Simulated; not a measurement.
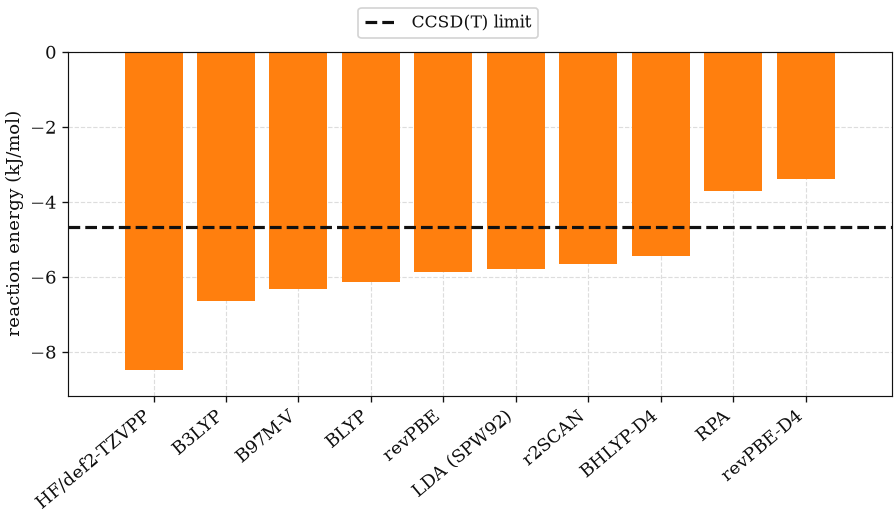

Electronic reaction energy of C₂H₉FSi₂ (C[SiH](C)[SiH2]F) + CH₅NSi (C1N[SiH2]1) → C₂H₇NSi (C[SiH]1CN1) + CH₇FSi₂ (C[SiH2][SiH2]F) (SMILES in brackets) at several levels (functionals in def2-TZVPP unless a basis is named), isolated molecules at PBE0-D4 triple-zeta geometries, minima by their frequencies, no zero-point or thermal terms. The line is frozen-core CCSD(T) at the basis limit (MP2 extrapolated from triple and quadruple zeta, plus CCSD(T) less MP2 in a smaller set). RPA holds a correlation term that converges slowly with the basis, so part of the distance to the limit is basis error. No dispersion term is added to B3LYP, BLYP, revPBE and r2SCAN.

What range do the values span, the line included?

From −8.5 kJ/mol (HF/def2-TZVPP) to −3.4 kJ/mol (revPBE-D4).

Give the values.

```
        level  kJ/mol  less CCSD(T) limit
HF/def2-TZVPP    −8.5                −3.8
        B3LYP    −6.7                −2.0
       B97M-V    −6.3                −1.7
         BLYP    −6.1                −1.5
       revPBE    −5.9                −1.2
  LDA (SPW92)    −5.8                −1.1
       r2SCAN    −5.7                −1.0
     BHLYP-D4    −5.5                −0.8
          RPA    −3.7                 0.9
    revPBE-D4    −3.4                 1.3
CCSD(T) limit    −4.7                 0.0
```

Caveats: one conformer of each flexible molecule.
